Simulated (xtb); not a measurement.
## CH$_{7}$AlN$_{2}$O: molecular dynamics (part 2 of 2)

The same run, continued: CH$_{7}$AlN$_{2}$O; GFN0-xTB (xtb 6.7.1). The geometry was optimised with GFN2-xTB.

Geometry of the input (Å):
```
N  -1.8496  0.8372  0.2153
C  -1.0712  -0.3846  0.4169
Al 0.7691  -0.0314  -0.3400
N  2.0999  -1.1635  0.0135
O  1.0062  1.3109  -1.2566
H  -1.4820  1.5868  0.7913
H  -2.8269  0.7016  0.4614
H  -1.5616  -1.1837  -0.1523
H  -1.0635  -0.7334  1.4640
H  2.0480  -1.9949  0.5833
H  3.0288  -1.0943  -0.3775
H  0.9798  2.0941  -1.7854
```

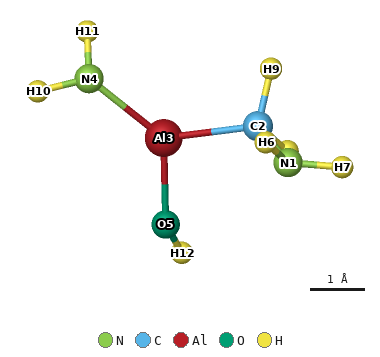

**Figure 1.** The geometry at step 13 of the log (ball-and-stick view, seen at a tilt; atoms are numbered from 1 in the order of the input).

Trajectory as extended XYZ (Å, eV, eV/Å), 16 of the 25 frames kept, from step=0 to step=24
```
12
Properties=species:S:1:pos:R:3 step=0 time_fs=0.0 energy=-445.82166
N    -1.8496    0.8372    0.2153
C    -1.0712   -0.3846    0.4169
Al    0.7691   -0.0314   -0.3400
N     2.0999   -1.1635    0.0135
O     1.0062    1.3109   -1.2566
H    -1.4820    1.5868    0.7913
H    -2.8269    0.7016    0.4614
H    -1.5616   -1.1837   -0.1523
H    -1.0635   -0.7334    1.4640
H     2.0480   -1.9949    0.5833
H     3.0288   -1.0943   -0.3775
H     0.9798    2.0941   -1.7854
12
Properties=species:S:1:pos:R:3 step=2 time_fs=80.0 energy=-445.50469
N    -1.9175    0.9245    0.3127
C    -1.0784   -0.2725    0.3631
Al    0.7723    0.0809   -0.0117
N     2.1355   -1.1482   -0.1160
O     0.8704    1.1228   -1.3080
H    -1.8839    1.4445    1.1829
H    -2.8758    0.6907    0.0656
H    -1.0094   -0.7299   -0.6313
H    -1.4107   -1.0463    1.0766
H     3.0485   -1.2727    0.2960
H     2.0922   -1.6392   -0.9978
H     1.6793    1.1131   -1.7971
12
Properties=species:S:1:pos:R:3 step=3 time_fs=120.0 energy=-445.42262
N    -2.1665    0.9349    0.4171
C    -1.1585   -0.1227    0.3470
Al    0.9091    0.0798   -0.0027
N     2.2424   -1.1746   -0.1269
O     1.0664    0.9877   -1.3281
H    -2.3124    1.3218    1.3433
H    -3.0252    0.5118    0.0740
H    -1.0949   -0.4437   -0.6998
H    -1.5804   -0.9655    0.9213
H     3.2502   -1.1980   -0.0766
H     1.8758   -1.9644   -0.6392
H     1.5592    1.4526   -1.9874
12
Properties=species:S:1:pos:R:3 step=5 time_fs=200.0 energy=-445.49584
N    -2.1336    0.7329    0.6225
C    -0.9910   -0.0987    0.2449
Al    0.8914    0.1266   -0.4231
N     1.6886   -1.4132    0.1588
O     1.5447    1.2798   -1.5075
H    -2.0793    0.8529    1.6282
H    -2.9837    0.2500    0.3428
H    -1.1157   -0.3638   -0.8120
H    -1.1029   -1.0109    0.8561
H     2.5653   -1.0157   -0.1448
H     1.8235   -2.1033    0.8842
H     1.0923    2.0922   -1.6780
12
Properties=species:S:1:pos:R:3 step=6 time_fs=240.0 energy=-445.70238
N    -2.0590    0.5984    0.7109
C    -1.0008   -0.2227    0.1232
Al    0.8138    0.1778   -0.5635
N     1.6853   -1.2071    0.2403
O     1.5848    1.3190   -1.3885
H    -1.7989    0.9819    1.6132
H    -2.9654    0.1381    0.6855
H    -1.3950   -0.4621   -0.8719
H    -0.8716   -1.1708    0.6731
H     2.4810   -1.7321   -0.0914
H     1.3368   -1.6094    1.0990
H     1.5556    2.1745   -1.7898
12
Properties=species:S:1:pos:R:3 step=8 time_fs=320.0 energy=-445.50515
N    -1.9768    0.5302    0.7336
C    -1.1772   -0.3118   -0.1559
Al    0.6895    0.1902   -0.5783
N     1.6657   -1.2310    0.2811
O     1.4671    1.5152   -1.2778
H    -1.4034    1.1680    1.2750
H    -2.5056   -0.0270    1.4000
H    -1.7986   -0.5113   -1.0373
H    -0.9807   -1.3203    0.2471
H     2.5051   -1.7109   -0.0083
H     1.7760   -0.9420    1.2428
H     2.3693    1.3863   -1.5293
12
Properties=species:S:1:pos:R:3 step=10 time_fs=400.0 energy=-445.37552
N    -1.8562    0.6409    0.6910
C    -1.4328   -0.2455   -0.3927
Al    0.6212    0.0058   -0.4577
N     2.0601   -0.9115    0.5027
O     1.4388    1.1841   -1.2493
H    -1.0718    1.0750    1.1654
H    -2.2884    0.0852    1.4248
H    -2.1226   -0.1793   -1.2427
H    -1.5611   -1.3101   -0.1314
H     2.5125   -1.2082   -0.3494
H     2.2671   -1.6273    1.1849
H     1.7648    2.0698   -1.3045
12
Properties=species:S:1:pos:R:3 step=11 time_fs=440.0 energy=-445.60291
N    -1.7619    0.6659    0.6790
C    -1.3101   -0.2406   -0.3763
Al    0.6777   -0.0370   -0.3350
N     1.9975   -1.0328    0.2993
O     1.3273    1.1453   -1.2056
H    -1.0106    1.0238    1.2590
H    -2.5084    0.3006    1.2649
H    -1.7695    0.0794   -1.3194
H    -1.6972   -1.2665   -0.2506
H     2.9297   -0.8008   -0.0104
H     2.0587   -1.6324    1.1101
H     1.0829    1.9668   -1.6047
12
Properties=species:S:1:pos:R:3 step=13 time_fs=520.0 energy=-445.43075
N    -1.8235    0.7536    0.7675
C    -1.0673   -0.1489   -0.1003
Al    0.8353   -0.1202   -0.5079
N     2.0130   -1.1403    0.5096
O     1.0126    1.3691   -1.3077
H    -1.6206    0.5313    1.7362
H    -2.7978    0.8531    0.4940
H    -1.4020    0.1674   -1.0956
H    -1.3843   -1.1892    0.0880
H     2.9168   -0.8892    0.8824
H     2.0946   -2.1005    0.2065
H     0.9071    1.7588   -2.1625
12
Properties=species:S:1:pos:R:3 step=14 time_fs=560.0 energy=-445.51314
N    -1.9004    0.7105    0.8330
C    -1.0704   -0.2134    0.0604
Al    0.9157    0.0538   -0.4507
N     1.9755   -1.1043    0.3540
O     1.0392    1.1867   -1.5508
H    -2.0737    0.2990    1.7438
H    -2.7288    1.0428    0.3458
H    -1.5007   -0.0758   -0.9390
H    -1.3741   -1.2142    0.4130
H     2.6254   -1.1155    1.1262
H     2.1228   -1.9747   -0.1372
H     1.4033    1.9443   -1.9836
12
Properties=species:S:1:pos:R:3 step=16 time_fs=640.0 energy=-445.57022
N    -2.1567    0.6337    0.9112
C    -1.0308   -0.0768    0.3054
Al    0.7870    0.2641   -0.2931
N     1.8106   -1.1014    0.0084
O     1.4311    1.0623   -1.6721
H    -2.5426    0.2158    1.7509
H    -2.9322    0.7268    0.2602
H    -1.2862   -0.4767   -0.6834
H    -0.7845   -1.0054    0.8488
H     1.9590   -1.5671    0.8915
H     2.5985   -1.3163   -0.5863
H     2.1192    1.2566   -2.2905
12
Properties=species:S:1:pos:R:3 step=18 time_fs=720.0 energy=-445.49160
N    -2.2382    0.6366    0.8079
C    -0.9515    0.0272    0.4725
Al    0.6915    0.2372   -0.4826
N     1.8190   -1.1258    0.0431
O     1.5468    1.1182   -1.4959
H    -2.7505    0.1338    1.5245
H    -2.8437    0.5778   -0.0068
H    -0.9568   -1.0179    0.1399
H    -0.4516   -0.1093    1.4470
H     1.7377   -2.0500   -0.3544
H     2.8135   -0.9906    0.1580
H     1.7813    1.0109   -2.4054
12
Properties=species:S:1:pos:R:3 step=19 time_fs=760.0 energy=-445.54368
N    -2.1741    0.5999    0.6745
C    -0.9122   -0.1387    0.7126
Al    0.7119    0.1416   -0.5340
N     1.8272   -1.1711   -0.0119
O     1.4231    1.2961   -1.6118
H    -2.9182    0.1926    1.2306
H    -2.4978    0.8155   -0.2651
H    -1.1060   -1.1648    1.0478
H    -0.3962    0.2550    1.6052
H     1.7038   -2.0300   -0.5273
H     2.6440   -1.3546    0.5536
H     1.8873    1.5588   -2.3923
12
Properties=species:S:1:pos:R:3 step=21 time_fs=840.0 energy=-445.40233
N    -1.9549    0.6943    0.3450
C    -0.6449    0.2614    0.8308
Al    0.9338   -0.0419   -0.5152
N     1.7868   -1.5310   -0.1516
O     0.6713    1.2840   -1.4144
H    -2.8126    0.3830    0.7880
H    -1.9196    0.6350   -0.6695
H    -0.8065   -0.7843    1.1191
H    -0.4713    0.7619    1.7991
H     2.3611   -2.1931   -0.6522
H     2.0353   -1.6657    0.8183
H     1.0116    2.1507   -1.5785
12
Properties=species:S:1:pos:R:3 step=22 time_fs=880.0 energy=-445.56143
N    -1.7229    0.7775    0.2048
C    -0.6287    0.1268    0.9248
Al    0.8972    0.0332   -0.3761
N     1.7960   -1.6163   -0.2604
O     0.5833    1.2809   -1.3684
H    -2.6294    0.6494    0.6415
H    -1.6669    0.4538   -0.7576
H    -1.0877   -0.7556    1.3871
H    -0.4820    0.8076    1.7811
H     2.6822   -1.9002   -0.6512
H     1.7947   -2.0696    0.6425
H     0.4933    2.0194   -1.9517
12
Properties=species:S:1:pos:R:3 step=24 time_fs=960.0 energy=-445.48990
N    -1.7743    1.0069    0.3316
C    -0.8218    0.2167    1.1111
Al    0.8518   -0.0005   -0.1272
N     2.0225   -1.4103   -0.3584
O     0.7107    0.9579   -1.5073
H    -2.7538    0.8129    0.5094
H    -1.6709    0.6602   -0.6188
H    -1.1573   -0.7972    1.3610
H    -0.8426    0.6694    2.1174
H     2.9095   -1.2043   -0.7936
H     1.6122   -2.2110   -0.8179
H     0.7693    0.9994   -2.4499
```

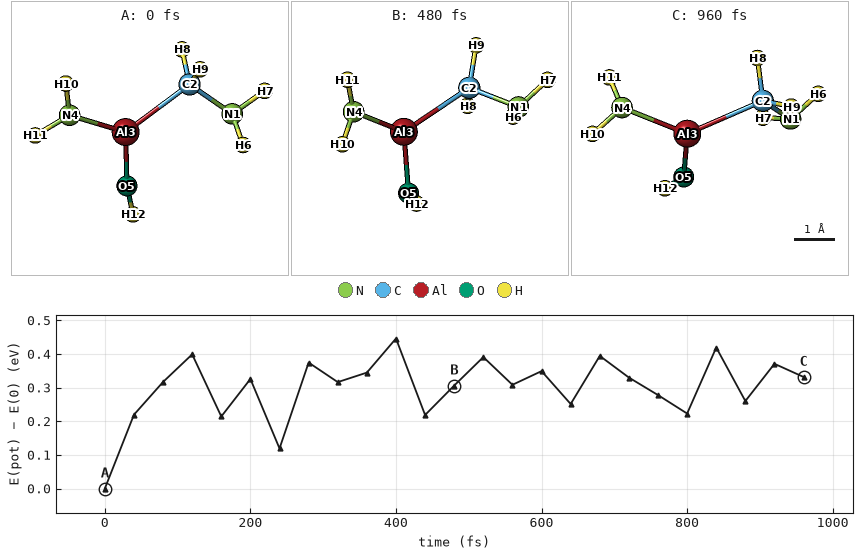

**Figure 2.** Frames of the molecular dynamics (ball-and-stick, seen at a tilt) above the curves, on which the letters mark them. The trajectory kept here has 25 frames over 960 fs. The potential energy ends 0.332 eV above its first value. After an unweighted best fit of the last frame on the first, the root-mean-square displacement is 1.08 Å, and H7 has moved furthest (1.77 Å).

Summary

```tsv
quantity	value
outcome	finished
trajectory	25 frames kept, 960 fs
electrons treated	30
potential energy (first step)	−16.383644 hartree
dispersion energy (first step)	−0.002661 hartree
basis functions (first step)	40
wall time	1.3 s
peak memory	0.071 GiB
```

Settings chosen away from the usual ones: method = gfn0-xtb; task = md; x = {"md_temperature": 400, "md_time": 1, "time_step": 2, "md_dump": 40, "hydrogen_mass": 4, "shake": 2}; geo = {"prev": 1}; partner = base.

Hardware: one thread of Intel Xeon Platinum 8375C (Ice Lake). The host was shared with other jobs.
